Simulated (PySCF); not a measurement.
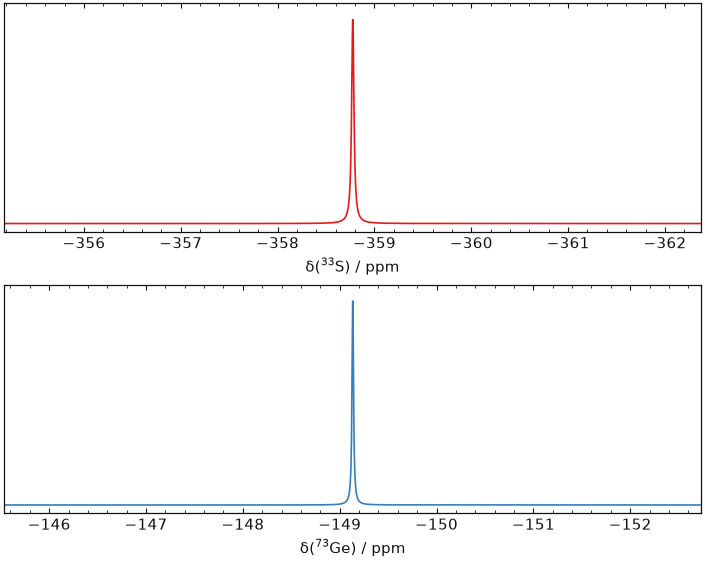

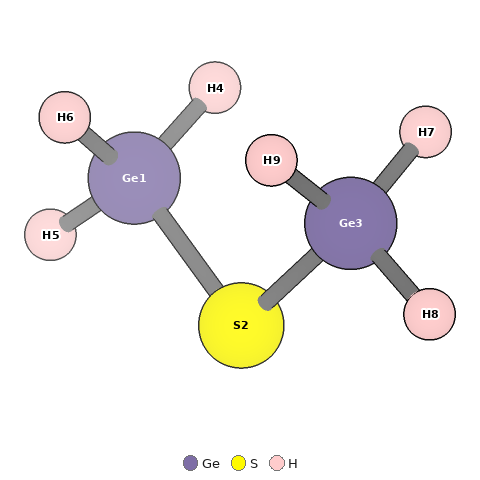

Spectrum and numbered structure of Ge₂H₆S (digermathiane), SMILES [GeH3][S][GeH3], singlet. GIAO shifts, PBE0/pcSseg-1 (IEF-PCM dimethylsulfoxide), PySCF 2.14.0, at a PBE0-D3(BJ)/def2-SVP geometry (no frequency check), against CS₂ for ³³S and GeMe₄ for ⁷³Ge computed at the same level. fully decoupled, line heights follow the number of nuclei, widths are arbitrary (no quadrupolar broadening); values of one conformer, averaged over methyl-type rotors and exact or near symmetry.

> Where does the ³³S line lie?

At −358.8 ppm (S2).

> Where does the ⁷³Ge line lie?

At −149.1 ppm (Ge1 and Ge3).

Caveats: relativity, spin-orbit coupling included, is left out, which matters for Ge nuclei and their neighbours.

The PBE0/pcSseg-1 NMR shielding run behind this (9 atoms in its input) took 11 s of wall time on one thread (processor not recorded).
